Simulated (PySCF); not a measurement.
# [SiCl3]+ (SMILES Cl[Si+](Cl)Cl) at MP2/STO-3G

Aim: the energy change on altering one bond length of [SiCl3]+ at MP2/STO-3G, from 2 runs. The job is set up through a Python script.

Program for the calculation: PySCF 2.14.0.

8 further runs of the same task are left out: 1 that didn't finish, 7 set aside as unsound or not needed.

### Step 1. The structure to begin with

The species is [SiCl3]+ (4 atoms), meant as a singlet with charge +1. SMILES: `Cl[Si+](Cl)Cl`. The shape is that of a PBE0-D4/def2-TZVP optimisation.

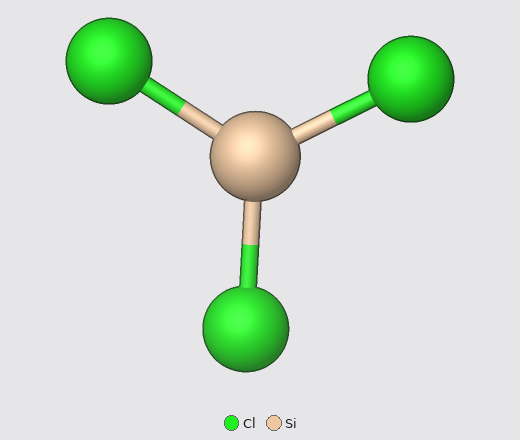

The structure, seen from a chosen angle (chlorine green, silicon light orange).

### Step 2. A single-point energy at MP2/STO-3G

job.py

```python
from pyscf import gto, scf, mp

system = gto.Mole()
system.atom = '''
Cl  -1.556000  -0.622300   0.990900
Si   0.000000  -0.000100  -0.000100
Cl   1.772000  -0.669600   0.449500
Cl  -0.216000   1.292000  -1.440300
'''
system.spin = 0
system.basis = 'sto-3g'
system.verbose = 3
system.max_memory = 1860
system.charge = 1
system.build()

mf = scf.RHF(system)
mf.conv_tol = 1e-10
mf.kernel()
if not mf.converged:
    mf = mf.newton().run(mf.mo_coeff, mf.mo_occ)

pt = mp.MP2(mf, frozen=20).run()
energy = pt.e_tot
print('Final energy', energy)
```

Launch:

```bash
$ OMP_NUM_THREADS=1 python job.py
```

Standard output:

```text
converged SCF energy = -1649.18468491683
E(RMP2) = -1649.24687356867  E_corr = -0.0621886518422552
E(SCS-RMP2) = -1649.24753446446  E_corr = -0.0628495476390154
Final energy -1649.2468735686673
```

It took 0.89 s on 1 thread of Arm Neoverse V1, shared host; peak memory 0.12 GiB.

### Step 3. The distorted shape at the same level

run.py

```python
from pyscf import gto, mp

mol = gto.M(
    atom='''
Cl    -2.736329    -2.396802     3.233287
Si     0.204085    -1.221014     1.360569
Cl     3.552679    -2.486186     2.210190
Cl    -0.408181     2.441526    -2.721773
''',
    charge=1,
    verbose=3,
    unit='bohr',
    spin=0,
    max_memory=1860,
    basis='sto-3g',
)

myscf = mol.RHF()
myscf.conv_tol = 1e-10
myscf.kernel()
if not myscf.converged:
    myscf = myscf.newton().run(myscf.mo_coeff, myscf.mo_occ)

pt = mp.MP2(myscf, frozen=20).run()
e_tot = pt.e_tot
print('E = %.10f Eh' % e_tot)
```

Launch:

```bash
$ OMP_NUM_THREADS=1 python run.py
```

Standard output:

```text
converged SCF energy = -1649.04883845019
E(RMP2) = -1649.13534445689  E_corr = -0.0865060067041483
E(SCS-RMP2) = -1649.14182734078  E_corr = -0.0929888905955022
E = -1649.1353444569 Eh
```

Wall time 0.89 s (1 thread of Arm Neoverse V1, shared host); peak memory 0.12 GiB.

### Step 4. Results

At MP2/STO-3G, 20 core orbitals frozen:

```
                                                           quantity           value
                                          first shape: total energy  -1649.24687 Eh
                   first shape: HOMO energy (Hartree–Fock orbitals)       -18.76 eV
                   first shape: LUMO energy (Hartree–Fock orbitals)        -4.43 eV
                 first shape: HOMO–LUMO gap (Hartree–Fock orbitals)        14.33 eV
          first shape: correlation energy (20 core orbitals frozen)       -62.2 mEh
                                      distorted shape: total energy  -1649.13534 Eh
               distorted shape: HOMO energy (Hartree–Fock orbitals)       -15.81 eV
               distorted shape: LUMO energy (Hartree–Fock orbitals)        -7.28 eV
             distorted shape: HOMO–LUMO gap (Hartree–Fock orbitals)         8.52 eV
      distorted shape: correlation energy (20 core orbitals frozen)       -86.5 mEh
energy change with the Si2–Cl4 bond stretched from 1.947 to 2.920 Å        3.035 eV
```

In words: With the Si2–Cl4 bond stretched from 1.947 to 2.920 Å the energy rises by 3.03 eV (70 kcal/mol). The first shape isn't relaxed at this level, so the change isn't measured from a minimum. The minimal basis adds a large error of its own.
